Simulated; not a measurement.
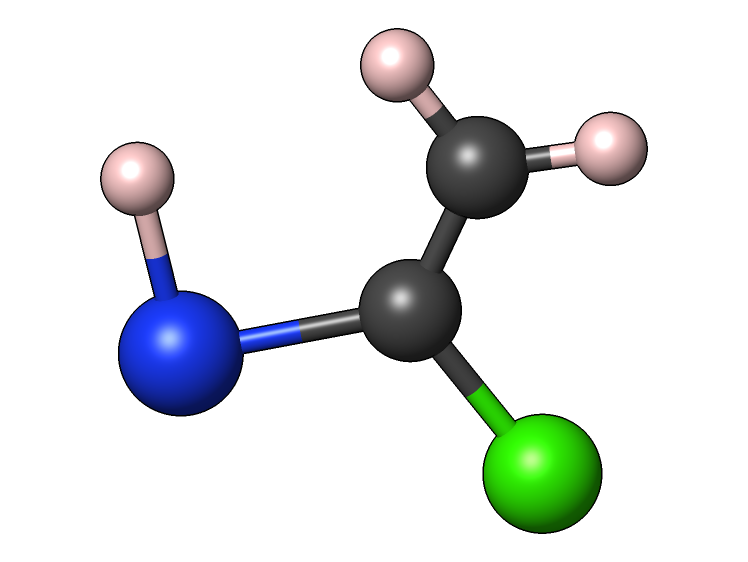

A ball-and-stick model of a molecule. Every bond is drawn as one stick, whatever its order. Colours: chlorine green, carbon dark grey, silicon blue, hydrogen pink.

What is the molecular formula?

Answer. C2H3ClSi, 7 atoms: 2 carbon, 3 hydrogen, 1 chlorine and 1 silicon.

Count the bonded pairs by element.

Answer. 2 C–H, 1 C–Cl, 1 C–C, 1 C–Si, 1 Si–H. Sticks follow a distance rule.

How many sets of symmetry-equivalent atoms are there?

Answer. 7: 1 Cl, 1 C, 1 C, 1 Si, 1 H, 1 H, 1 H.

What is the point group of this geometry?

Answer. Cs.

More results for the same structure follow; atom numbers are the same in all pictures, views and colours differ. The geometry was computed by an optimisation with PBE0-D4/def2-TZVP. No frequency run is at hand to confirm it as a minimum.

## Shape

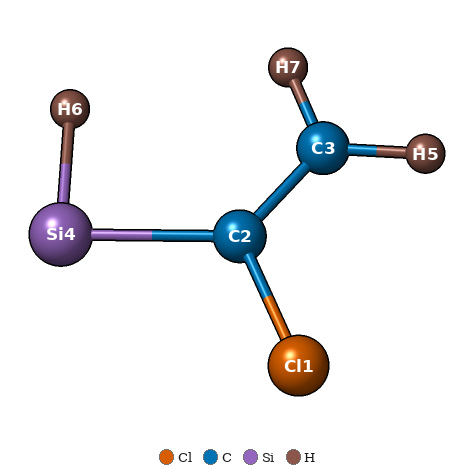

Atoms carry their numbers in the input. No frequency run is at hand to confirm it as a minimum.

Describe the coordination of atom 3.

Answer. C3 has 3 neighbours (C2 at 1.34, H5 at 1.09, H7 at 1.08 Å); the arrangement is trigonal planar.

How are the neighbours of atom 4 arranged?

Answer. Si4 has 2 neighbours (C2 at 1.89, H6 at 1.53 Å); the arrangement is bent.

How are the neighbours of atom 2 arranged?

Answer. C2 has 3 neighbours (Cl1 at 1.75, C3 at 1.34, Si4 at 1.89 Å); the arrangement is trigonal planar.

## Electronic properties

No frequency run is at hand to confirm it as a minimum. Method: RKS PBE0-D4/def2-TZVPP.

What is the LUMO energy (Kohn–Sham orbital)?

Answer. −3.12 eV.

What is the dispersion correction?

Answer. −15.1 kJ/mol.

Estimate the HOMO energy (Kohn–Sham orbital).

Answer. −6.81 eV.

## Charges

The questions are on Mulliken charges. No frequency run is at hand to confirm it as a minimum. Level of theory: RKS PBE0-D4/def2-TZVP.

Give the Mulliken charges atom by atom.

| atom | value (e) |
| --- | --- |
| Cl1 | −0.11 |
| C2 | −0.02 |
| C3 | −0.25 |
| Si4 | 0.13 |
| H5 | 0.15 |
| H6 | −0.05 |
| H7 | 0.16 |

## Dipole moment

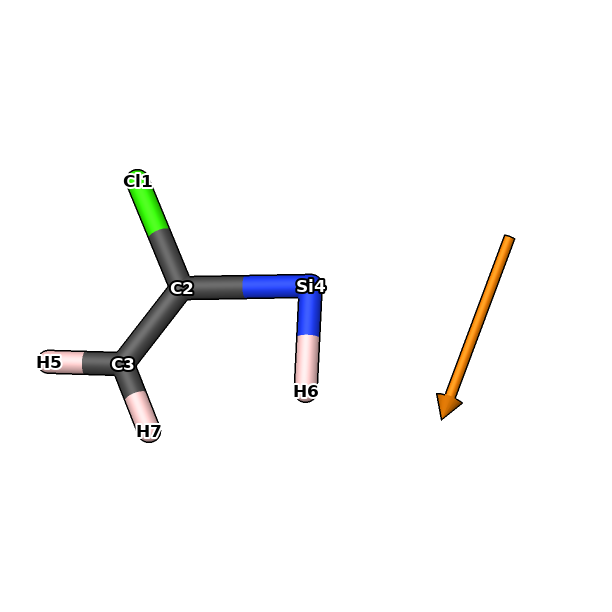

The arrow beside the molecule shows the direction of the dipole moment, from the negative to the positive end (its length means nothing). No frequency run is at hand to confirm it as a minimum. Level of theory: RKS PBE0-D4/def2-TZVP.

How large is the dipole moment?

Answer. 1.93 D; it points from the side of Cl1 to the side of H7 (the outermost atoms at the two ends).

Mulliken values depend strongly on the basis set and can even reverse the polarity of a bond.

Wall times with 7 atoms in the input: PBE0-D4/def2-TZVPP, 5.5 s; PBE0-D4/def2-TZVP, 88 s. They ran on 2 threads of Arm Neoverse N1. Launch command: `dft run in.yaml --threads 2 --pin off --events-out ev --progress --plain --max-ram 4352MiB`. This isn't a like-for-like benchmark. The hosts were shared, so the times are rough. The program was a development build.
